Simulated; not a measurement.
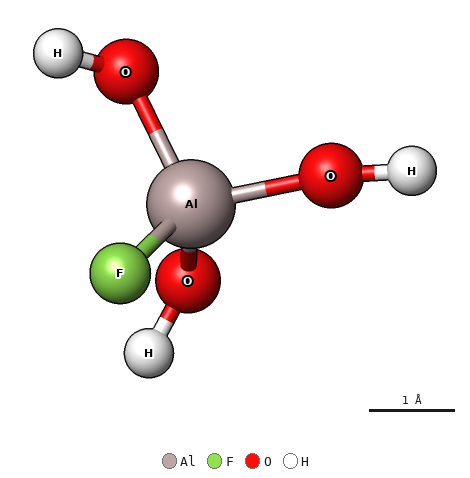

The starting structure (ball-and-stick view, seen at a tilt). Sticks mark near contacts.

**Molecular dynamics of AlH3O3F (part 1 of 5)**

- system: AlH3O3F, multiplicity 2
- method: UKS BLYP/def2-SVP

It belongs to a series of runs on one base structure; here: dynamics from the highest image of the converged band.

### Log
```
Engine: dft, aarch64-unknown-linux-gnu
Functional definition: BLYP
  parameter beta = 0.0042
  parameter a = 0.04918
  parameter b = 0.132
  parameter c = 0.2533
  parameter d = 0.349
  exchange = b88_x(beta = beta)
  correlation = lyp_c(a = a, b = b, c = c, d = d)
944 factors; their error is unknown
mean field evaluation 1: about -15483.9846 eV, gradient 6.3e1 eV
mean field evaluation 2: about -15438.7938 eV, gradient 1.2e2 eV
mean field evaluation 4: about -15495.7283 eV, gradient 1.8e1 eV
mean field evaluation 8: about -15497.3884 eV, gradient 8.8e-1 eV
mean field evaluation 16: about -15497.3513 eV, gradient 2.3e-3 eV
mean field evaluation 32: about -15497.1350 eV, gradient 6.3e0 eV
mean field -15497.35128972 eV, -569.5171554153 hartree, gradient 1.7e-5 eV, S^2 0.753043; 6 other end points of the search recorded, 0 dependent functions left out
the calculation of the forces begins
reference -15497.35160623 eV, -569.5171670467 hartree; 25, 24 occupied and 64, 65 virtual orbitals, 944 factors
md step     0: t =     0.00 fs  T =   100.0 K  F+E_penalty+E_count = -15497.35128972 eV  E_kin = 0.077556 eV  conserved = -15497.27373372 eV  (203 SCF iters)
these checks for a lower state are left out or cut short: starts, cluster_reference, orbital_swaps, neighbouring_geometries, increment
944 factors; their error is unknown
mean field evaluation 64: about -15497.3888 eV, gradient 1.6e-3 eV
mean field -15497.34823518 eV, -569.5170431629 hartree, gradient 2.5e-5 eV, S^2 0.753051; 1 other end points of the search recorded, 0 dependent functions left out
the calculation of the forces begins
reference -15497.34855230 eV, -569.5170548168 hartree; 25, 24 occupied and 64, 65 virtual orbitals, 944 factors
md step     1: t =     0.50 fs  T =    96.2 K  F+E_penalty+E_count = -15497.34823518 eV  E_kin = 0.074607 eV  conserved = -15497.27362856 eV  (84 SCF iters)
[... from here on the SCF iterations and repeated set-up lines of each step are left out, up to the last step ...]
md step     2: t =     1.00 fs  T =    86.6 K  F+E_penalty+E_count = -15497.34059257 eV  E_kin = 0.067177 eV  conserved = -15497.27341572 eV  (84 SCF iters)
md step     3: t =     1.50 fs  T =    75.3 K  F+E_penalty+E_count = -15497.33161536 eV  E_kin = 0.058423 eV  conserved = -15497.27319232 eV  (84 SCF iters)
md step     4: t =     2.00 fs  T =    66.7 K  F+E_penalty+E_count = -15497.32478548 eV  E_kin = 0.051746 eV  conserved = -15497.27303907 eV  (83 SCF iters)
md step     5: t =     2.50 fs  T =    63.8 K  F+E_penalty+E_count = -15497.32251690 eV  E_kin = 0.049514 eV  conserved = -15497.27300298 eV  (85 SCF iters)
md step     6: t =     3.00 fs  T =    67.4 K  F+E_penalty+E_count = -15497.32538340 eV  E_kin = 0.052290 eV  conserved = -15497.27309326 eV  (85 SCF iters)
md step     7: t =     3.50 fs  T =    75.7 K  F+E_penalty+E_count = -15497.33196284 eV  E_kin = 0.058680 eV  conserved = -15497.27328241 eV  (85 SCF iters)
md step     8: t =     4.00 fs  T =    84.8 K  F+E_penalty+E_count = -15497.33928988 eV  E_kin = 0.065781 eV  conserved = -15497.27350888 eV  (87 SCF iters)
md step     9: t =     4.50 fs  T =    90.5 K  F+E_penalty+E_count = -15497.34386041 eV  E_kin = 0.070176 eV  conserved = -15497.27368484 eV  (89 SCF iters)
md step    10: t =     5.00 fs  T =    89.4 K  F+E_penalty+E_count = -15497.34302560 eV  E_kin = 0.069305 eV  conserved = -15497.27372081 eV  (88 SCF iters)
md step    11: t =     5.50 fs  T =    81.0 K  F+E_penalty+E_count = -15497.33636157 eV  E_kin = 0.062790 eV  conserved = -15497.27357133 eV  (89 SCF iters)
md step    12: t =     6.00 fs  T =    68.4 K  F+E_penalty+E_count = -15497.32629785 eV  E_kin = 0.053012 eV  conserved = -15497.27328596 eV  (89 SCF iters)
md step    13: t =     6.50 fs  T =    57.1 K  F+E_penalty+E_count = -15497.31727810 eV  E_kin = 0.044264 eV  conserved = -15497.27301450 eV  (85 SCF iters)
md step    14: t =     7.00 fs  T =    52.3 K  F+E_penalty+E_count = -15497.31345738 eV  E_kin = 0.040533 eV  conserved = -15497.27292476 eV  (96 SCF iters)
md step    15: t =     7.50 fs  T =    55.6 K  F+E_penalty+E_count = -15497.31619632 eV  E_kin = 0.043120 eV  conserved = -15497.27307651 eV  (84 SCF iters)
md step    16: t =     8.00 fs  T =    64.2 K  F+E_penalty+E_count = -15497.32318075 eV  E_kin = 0.049810 eV  conserved = -15497.27337041 eV  (84 SCF iters)
md step    17: t =     8.50 fs  T =    72.5 K  F+E_penalty+E_count = -15497.32989278 eV  E_kin = 0.056265 eV  conserved = -15497.27362796 eV  (96 SCF iters)
md step    18: t =     9.00 fs  T =    75.5 K  F+E_penalty+E_count = -15497.33228918 eV  E_kin = 0.058570 eV  conserved = -15497.27371934 eV  (83 SCF iters)
md step    19: t =     9.50 fs  T =    71.2 K  F+E_penalty+E_count = -15497.32881791 eV  E_kin = 0.055192 eV  conserved = -15497.27362608 eV  (96 SCF iters)
md step    20: t =    10.00 fs  T =    61.1 K  F+E_penalty+E_count = -15497.32078592 eV  E_kin = 0.047368 eV  conserved = -15497.27341744 eV  (81 SCF iters)
md step    21: t =    10.50 fs  T =    49.2 K  F+E_penalty+E_count = -15497.31135546 eV  E_kin = 0.038163 eV  conserved = -15497.27319202 eV  (99 SCF iters)
md step    22: t =    11.00 fs  T =    40.0 K  F+E_penalty+E_count = -15497.30401962 eV  E_kin = 0.030986 eV  conserved = -15497.27303354 eV  (100 SCF iters)
md step    23: t =    11.50 fs  T =    36.5 K  F+E_penalty+E_count = -15497.30126686 eV  E_kin = 0.028276 eV  conserved = -15497.27299036 eV  (94 SCF iters)
md step    24: t =    12.00 fs  T =    39.6 K  F+E_penalty+E_count = -15497.30378338 eV  E_kin = 0.030710 eV  conserved = -15497.27307308 eV  (93 SCF iters)
md step    25: t =    12.50 fs  T =    47.7 K  F+E_penalty+E_count = -15497.31027233 eV  E_kin = 0.037016 eV  conserved = -15497.27325645 eV  (99 SCF iters)
md step    26: t =    13.00 fs  T =    57.2 K  F+E_penalty+E_count = -15497.31786937 eV  E_kin = 0.044388 eV  conserved = -15497.27348183 eV  (96 SCF iters)
md step    27: t =    13.50 fs  T =    63.7 K  F+E_penalty+E_count = -15497.32310276 eV  E_kin = 0.049439 eV  conserved = -15497.27366328 eV  (100 SCF iters)
md step    28: t =    14.00 fs  T =    63.9 K  F+E_penalty+E_count = -15497.32326049 eV  E_kin = 0.049550 eV  conserved = -15497.27371013 eV  (97 SCF iters)
md step    29: t =    14.50 fs  T =    57.0 K  F+E_penalty+E_count = -15497.31777870 eV  E_kin = 0.044207 eV  conserved = -15497.27357201 eV  (99 SCF iters)
md step    30: t =    15.00 fs  T =    46.0 K  F+E_penalty+E_count = -15497.30894168 eV  E_kin = 0.035649 eV  conserved = -15497.27329272 eV  (101 SCF iters)
md step    31: t =    15.50 fs  T =    36.2 K  F+E_penalty+E_count = -15497.30113020 eV  E_kin = 0.028112 eV  conserved = -15497.27301842 eV  (106 SCF iters)
md step    32: t =    16.00 fs  T =    33.1 K  F+E_penalty+E_count = -15497.29856209 eV  E_kin = 0.025642 eV  conserved = -15497.27292005 eV  (93 SCF iters)
md step    33: t =    16.50 fs  T =    38.3 K  F+E_penalty+E_count = -15497.30273730 eV  E_kin = 0.029674 eV  conserved = -15497.27306375 eV  (93 SCF iters)
md step    34: t =    17.00 fs  T =    49.1 K  F+E_penalty+E_count = -15497.31145544 eV  E_kin = 0.038100 eV  conserved = -15497.27335577 eV  (105 SCF iters)
md step    35: t =    17.50 fs  T =    60.1 K  F+E_penalty+E_count = -15497.32020862 eV  E_kin = 0.046591 eV  conserved = -15497.27361792 eV  (97 SCF iters)
md step    36: t =    18.00 fs  T =    65.9 K  F+E_penalty+E_count = -15497.32485748 eV  E_kin = 0.051140 eV  conserved = -15497.27371743 eV  (103 SCF iters)
md step    37: t =    18.50 fs  T =    64.6 K  F+E_penalty+E_count = -15497.32369644 eV  E_kin = 0.050064 eV  conserved = -15497.27363263 eV  (101 SCF iters)
md step    38: t =    19.00 fs  T =    57.3 K  F+E_penalty+E_count = -15497.31787590 eV  E_kin = 0.044446 eV  conserved = -15497.27343036 eV  (101 SCF iters)
md step    39: t =    19.50 fs  T =    48.0 K  F+E_penalty+E_count = -15497.31043939 eV  E_kin = 0.037232 eV  conserved = -15497.27320768 eV  (99 SCF iters)
md step    40: t =    20.00 fs  T =    41.0 K  F+E_penalty+E_count = -15497.30482734 eV  E_kin = 0.031780 eV  conserved = -15497.27304699 eV  (100 SCF iters)
md step    41: t =    20.50 fs  T =    39.4 K  F+E_penalty+E_count = -15497.30356022 eV  E_kin = 0.030564 eV  conserved = -15497.27299658 eV  (89 SCF iters)
md step    42: t =    21.00 fs  T =    44.3 K  F+E_penalty+E_count = -15497.30743958 eV  E_kin = 0.034371 eV  conserved = -15497.27306868 eV  (201 SCF iters)
md step    43: t =    21.50 fs  T =    54.3 K  F+E_penalty+E_count = -15497.31533775 eV  E_kin = 0.042096 eV  conserved = -15497.27324143 eV  (99 SCF iters)
md step    44: t =    22.00 fs  T =    65.9 K  F+E_penalty+E_count = -15497.32455756 eV  E_kin = 0.051097 eV  conserved = -15497.27346035 eV  (100 SCF iters)
md step    45: t =    22.50 fs  T =    74.9 K  F+E_penalty+E_count = -15497.33172523 eV  E_kin = 0.058082 eV  conserved = -15497.27364296 eV  (95 SCF iters)
md step    46: t =    23.00 fs  T =    77.9 K  F+E_penalty+E_count = -15497.33410292 eV  E_kin = 0.060403 eV  conserved = -15497.27369968 eV  (98 SCF iters)
md step    47: t =    23.50 fs  T =    74.0 K  F+E_penalty+E_count = -15497.33096505 eV  E_kin = 0.057388 eV  conserved = -15497.27357684 eV  (95 SCF iters)
md step    48: t =    24.00 fs  T =    65.8 K  F+E_penalty+E_count = -15497.32435595 eV  E_kin = 0.051046 eV  conserved = -15497.27330949 eV  (97 SCF iters)
md step    49: t =    24.50 fs  T =    58.6 K  F+E_penalty+E_count = -15497.31846800 eV  E_kin = 0.045433 eV  conserved = -15497.27303512 eV  (96 SCF iters)
md step    50: t =    25.00 fs  T =    57.5 K  F+E_penalty+E_count = -15497.31751550 eV  E_kin = 0.044593 eV  conserved = -15497.27292209 eV  (98 SCF iters)
md step    51: t =    25.50 fs  T =    64.7 K  F+E_penalty+E_count = -15497.32321417 eV  E_kin = 0.050169 eV  conserved = -15497.27304539 eV  (95 SCF iters)
md step    52: t =    26.00 fs  T =    77.8 K  F+E_penalty+E_count = -15497.33367526 eV  E_kin = 0.060351 eV  conserved = -15497.27332383 eV  (102 SCF iters)
md step    53: t =    26.50 fs  T =    91.6 K  F+E_penalty+E_count = -15497.34460678 eV  E_kin = 0.071020 eV  conserved = -15497.27358719 eV  (95 SCF iters)
md step    54: t =    27.00 fs  T =   100.8 K  F+E_penalty+E_count = -15497.35186980 eV  E_kin = 0.078169 eV  conserved = -15497.27370039 eV  (113 SCF iters)
md step    55: t =    27.50 fs  T =   103.1 K  F+E_penalty+E_count = -15497.35356862 eV  E_kin = 0.079935 eV  conserved = -15497.27363371 eV  (135 SCF iters)
md step    56: t =    28.00 fs  T =    99.5 K  F+E_penalty+E_count = -15497.35059177 eV  E_kin = 0.077146 eV  conserved = -15497.27344578 eV  (41 SCF iters)
md step    57: t =    28.50 fs  T =    93.5 K  F+E_penalty+E_count = -15497.34577709 eV  E_kin = 0.072549 eV  conserved = -15497.27322854 eV  (40 SCF iters)
md step    58: t =    29.00 fs  T =    89.5 K  F+E_penalty+E_count = -15497.34249868 eV  E_kin = 0.069436 eV  conserved = -15497.27306301 eV  (43 SCF iters)
md step    59: t =    29.50 fs  T =    90.7 K  F+E_penalty+E_count = -15497.34337374 eV  E_kin = 0.070374 eV  conserved = -15497.27299927 eV  (41 SCF iters)
md step    60: t =    30.00 fs  T =    98.5 K  F+E_penalty+E_count = -15497.34943408 eV  E_kin = 0.076380 eV  conserved = -15497.27305376 eV  (43 SCF iters)
md step    61: t =    30.50 fs  T =   111.7 K  F+E_penalty+E_count = -15497.35984565 eV  E_kin = 0.086635 eV  conserved = -15497.27321052 eV  (43 SCF iters)
md step    62: t =    31.00 fs  T =   127.3 K  F+E_penalty+E_count = -15497.37216906 eV  E_kin = 0.098747 eV  conserved = -15497.27342190 eV  (43 SCF iters)
md step    63: t =    31.50 fs  T =   141.2 K  F+E_penalty+E_count = -15497.38313967 eV  E_kin = 0.109527 eV  conserved = -15497.27361223 eV  (42 SCF iters)
md step    64: t =    32.00 fs  T =   149.8 K  F+E_penalty+E_count = -15497.38987966 eV  E_kin = 0.116186 eV  conserved = -15497.27369392 eV  (39 SCF iters)
md step    65: t =    32.50 fs  T =   151.7 K  F+E_penalty+E_count = -15497.39124840 eV  E_kin = 0.117642 eV  conserved = -15497.27360648 eV  (41 SCF iters)
md step    66: t =    33.00 fs  T =   148.7 K  F+E_penalty+E_count = -15497.38871935 eV  E_kin = 0.115352 eV  conserved = -15497.27336700 eV  (41 SCF iters)
md step    67: t =    33.50 fs  T =   145.6 K  F+E_penalty+E_count = -15497.38603978 eV  E_kin = 0.112947 eV  conserved = -15497.27309296 eV  (41 SCF iters)
md step    68: t =    34.00 fs  T =   147.6 K  F+E_penalty+E_count = -15497.38740347 eV  E_kin = 0.114455 eV  conserved = -15497.27294875 eV  (40 SCF iters)
md step    69: t =    34.50 fs  T =   157.2 K  F+E_penalty+E_count = -15497.39498479 eV  E_kin = 0.121954 eV  conserved = -15497.27303039 eV  (39 SCF iters)
md step    70: t =    35.00 fs  T =   173.1 K  F+E_penalty+E_count = -15497.40752362 eV  E_kin = 0.134236 eV  conserved = -15497.27328747 eV  (39 SCF iters)
md step    71: t =    35.50 fs  T =   190.2 K  F+E_penalty+E_count = -15497.42107494 eV  E_kin = 0.147511 eV  conserved = -15497.27356407 eV  (39 SCF iters)
md step    72: t =    36.00 fs  T =   203.2 K  F+E_penalty+E_count = -15497.43133805 eV  E_kin = 0.157622 eV  conserved = -15497.27371567 eV  (39 SCF iters)
md step    73: t =    36.50 fs  T =   209.1 K  F+E_penalty+E_count = -15497.43587249 eV  E_kin = 0.162181 eV  conserved = -15497.27369129 eV  (38 SCF iters)
md step    74: t =    37.00 fs  T =   208.1 K  F+E_penalty+E_count = -15497.43495102 eV  E_kin = 0.161418 eV  conserved = -15497.27353252 eV  (37 SCF iters)
md step    75: t =    37.50 fs  T =   203.3 K  F+E_penalty+E_count = -15497.43099006 eV  E_kin = 0.157665 eV  conserved = -15497.27332462 eV  (35 SCF iters)
md step    76: t =    38.00 fs  T =   198.7 K  F+E_penalty+E_count = -15497.42725034 eV  E_kin = 0.154100 eV  conserved = -15497.27315031 eV  (32 SCF iters)
md step    77: t =    38.50 fs  T =   197.9 K  F+E_penalty+E_count = -15497.42652391 eV  E_kin = 0.153458 eV  conserved = -15497.27306559 eV  (32 SCF iters)
md step    78: t =    39.00 fs  T =   202.6 K  F+E_penalty+E_count = -15497.43021228 eV  E_kin = 0.157118 eV  conserved = -15497.27309425 eV  (32 SCF iters)
md step    79: t =    39.50 fs  T =   212.4 K  F+E_penalty+E_count = -15497.43792198 eV  E_kin = 0.164693 eV  conserved = -15497.27322853 eV  (32 SCF iters)
md step    80: t =    40.00 fs  T =   224.6 K  F+E_penalty+E_count = -15497.44758615 eV  E_kin = 0.174156 eV  conserved = -15497.27342988 eV  (31 SCF iters)
md step    81: t =    40.50 fs  T =   235.3 K  F+E_penalty+E_count = -15497.45609558 eV  E_kin = 0.182464 eV  conserved = -15497.27363140 eV  (31 SCF iters)
md step    82: t =    41.00 fs  T =   240.6 K  F+E_penalty+E_count = -15497.46037797 eV  E_kin = 0.186629 eV  conserved = -15497.27374904 eV  (31 SCF iters)
md step    83: t =    41.50 fs  T =   238.5 K  F+E_penalty+E_count = -15497.45870972 eV  E_kin = 0.184997 eV  conserved = -15497.27371279 eV  (31 SCF iters)
md step    84: t =    42.00 fs  T =   229.8 K  F+E_penalty+E_count = -15497.45175933 eV  E_kin = 0.178246 eV  conserved = -15497.27351378 eV  (31 SCF iters)
md step    85: t =    42.50 fs  T =   218.4 K  F+E_penalty+E_count = -15497.44265147 eV  E_kin = 0.169412 eV  conserved = -15497.27323910 eV  (31 SCF iters)
md step    86: t =    43.00 fs  T =   209.6 K  F+E_penalty+E_count = -15497.43558799 eV  E_kin = 0.162543 eV  conserved = -15497.27304471 eV  (31 SCF iters)
md step    87: t =    43.50 fs  T =   206.9 K  F+E_penalty+E_count = -15497.43349358 eV  E_kin = 0.160438 eV  conserved = -15497.27305521 eV  (32 SCF iters)
md step    88: t =    44.00 fs  T =   210.1 K  F+E_penalty+E_count = -15497.43617496 eV  E_kin = 0.162909 eV  conserved = -15497.27326547 eV  (32 SCF iters)
md step    89: t =    44.50 fs  T =   215.2 K  F+E_penalty+E_count = -15497.44040622 eV  E_kin = 0.166863 eV  conserved = -15497.27354280 eV  (31 SCF iters)
md step    90: t =    45.00 fs  T =   216.8 K  F+E_penalty+E_count = -15497.44190313 eV  E_kin = 0.168174 eV  conserved = -15497.27372937 eV  (32 SCF iters)
md step    91: t =    45.50 fs  T =   211.4 K  F+E_penalty+E_count = -15497.43771336 eV  E_kin = 0.163970 eV  conserved = -15497.27374330 eV  (32 SCF iters)
md step    92: t =    46.00 fs  T =   198.5 K  F+E_penalty+E_count = -15497.42751944 eV  E_kin = 0.153917 eV  conserved = -15497.27360282 eV  (32 SCF iters)
md step    93: t =    46.50 fs  T =   180.6 K  F+E_penalty+E_count = -15497.41343139 eV  E_kin = 0.140045 eV  conserved = -15497.27338642 eV  (32 SCF iters)
md step    94: t =    47.00 fs  T =   162.0 K  F+E_penalty+E_count = -15497.39880770 eV  E_kin = 0.125625 eV  conserved = -15497.27318225 eV  (32 SCF iters)
md step    95: t =    47.50 fs  T =   146.8 K  F+E_penalty+E_count = -15497.38687263 eV  E_kin = 0.113817 eV  conserved = -15497.27305606 eV  (32 SCF iters)
md step    96: t =    48.00 fs  T =   137.5 K  F+E_penalty+E_count = -15497.37964698 eV  E_kin = 0.106606 eV  conserved = -15497.27304120 eV  (32 SCF iters)
md step    97: t =    48.50 fs  T =   134.4 K  F+E_penalty+E_count = -15497.37739124 eV  E_kin = 0.104253 eV  conserved = -15497.27313832 eV  (31 SCF iters)
md step    98: t =    49.00 fs  T =   135.7 K  F+E_penalty+E_count = -15497.37858897 eV  E_kin = 0.105272 eV  conserved = -15497.27331700 eV  (32 SCF iters)
md step    99: t =    49.50 fs  T =   137.9 K  F+E_penalty+E_count = -15497.38044919 eV  E_kin = 0.106932 eV  conserved = -15497.27351752 eV  (32 SCF iters)
md step   100: t =    50.00 fs  T =   137.0 K  F+E_penalty+E_count = -15497.37987994 eV  E_kin = 0.106221 eV  conserved = -15497.27365847 eV  (32 SCF iters)
md step   101: t =    50.50 fs  T =   130.4 K  F+E_penalty+E_count = -15497.37477502 eV  E_kin = 0.101114 eV  conserved = -15497.27366108 eV  (32 SCF iters)
md step   102: t =    51.00 fs  T =   118.3 K  F+E_penalty+E_count = -15497.36520620 eV  E_kin = 0.091712 eV  conserved = -15497.27349459 eV  (32 SCF iters)
md step   103: t =    51.50 fs  T =   103.9 K  F+E_penalty+E_count = -15497.35383460 eV  E_kin = 0.080616 eV  conserved = -15497.27321839 eV  (32 SCF iters)
md step   104: t =    52.00 fs  T =    92.8 K  F+E_penalty+E_count = -15497.34492804 eV  E_kin = 0.071948 eV  conserved = -15497.27297972 eV  (32 SCF iters)
md step   105: t =    52.50 fs  T =    89.2 K  F+E_penalty+E_count = -15497.34211489 eV  E_kin = 0.069187 eV  conserved = -15497.27292752 eV  (32 SCF iters)
md step   106: t =    53.00 fs  T =    94.2 K  F+E_penalty+E_count = -15497.34616878 eV  E_kin = 0.073070 eV  conserved = -15497.27309845 eV  (32 SCF iters)
md step   107: t =    53.50 fs  T =   104.6 K  F+E_penalty+E_count = -15497.35447554 eV  E_kin = 0.081092 eV  conserved = -15497.27338334 eV  (32 SCF iters)
md step   108: t =    54.00 fs  T =   114.8 K  F+E_penalty+E_count = -15497.36265168 eV  E_kin = 0.089038 eV  conserved = -15497.27361376 eV  (32 SCF iters)
md step   109: t =    54.50 fs  T =   120.4 K  F+E_penalty+E_count = -15497.36707627 eV  E_kin = 0.093397 eV  conserved = -15497.27367951 eV  (32 SCF iters)
md step   110: t =    55.00 fs  T =   120.0 K  F+E_penalty+E_count = -15497.36661137 eV  E_kin = 0.093034 eV  conserved = -15497.27357696 eV  (32 SCF iters)
md step   111: t =    55.50 fs  T =   115.2 K  F+E_penalty+E_count = -15497.36273590 eV  E_kin = 0.089357 eV  conserved = -15497.27337872 eV  (32 SCF iters)
md step   112: t =    56.00 fs  T =   110.0 K  F+E_penalty+E_count = -15497.35847735 eV  E_kin = 0.085299 eV  conserved = -15497.27317819 eV  (33 SCF iters)
md step   113: t =    56.50 fs  T =   108.2 K  F+E_penalty+E_count = -15497.35696525 eV  E_kin = 0.083916 eV  conserved = -15497.27304951 eV  (33 SCF iters)
md step   114: t =    57.00 fs  T =   112.4 K  F+E_penalty+E_count = -15497.36023811 eV  E_kin = 0.087205 eV  conserved = -15497.27303276 eV  (33 SCF iters)
md step   115: t =    57.50 fs  T =   123.1 K  F+E_penalty+E_count = -15497.36857762 eV  E_kin = 0.095444 eV  conserved = -15497.27313313 eV  (35 SCF iters)
md step   116: t =    58.00 fs  T =   138.1 K  F+E_penalty+E_count = -15497.38041733 eV  E_kin = 0.107095 eV  conserved = -15497.27332280 eV  (34 SCF iters)
md step   117: t =    58.50 fs  T =   153.8 K  F+E_penalty+E_count = -15497.39280159 eV  E_kin = 0.119259 eV  conserved = -15497.27354295 eV  (34 SCF iters)
md step   118: t =    59.00 fs  T =   165.9 K  F+E_penalty+E_count = -15497.40234751 eV  E_kin = 0.128637 eV  conserved = -15497.27371047 eV  (35 SCF iters)
md step   119: t =    59.50 fs  T =   171.3 K  F+E_penalty+E_count = -15497.40656704 eV  E_kin = 0.132827 eV  conserved = -15497.27373976 eV  (35 SCF iters)
```

The BLYP/def2-SVP dynamics run behind this (8 atoms in its input) took 5.9 min of wall time on 4 threads of Arm Neoverse V1, with a peak memory of 0.21 GiB. Launch command: `dft run input.yaml --threads 4 --pin off --max-ram 5120MiB --backend cpu --events-out ev --progress --plain --runs-dir out`. The host was shared, so the time is rough. The program was a development build.
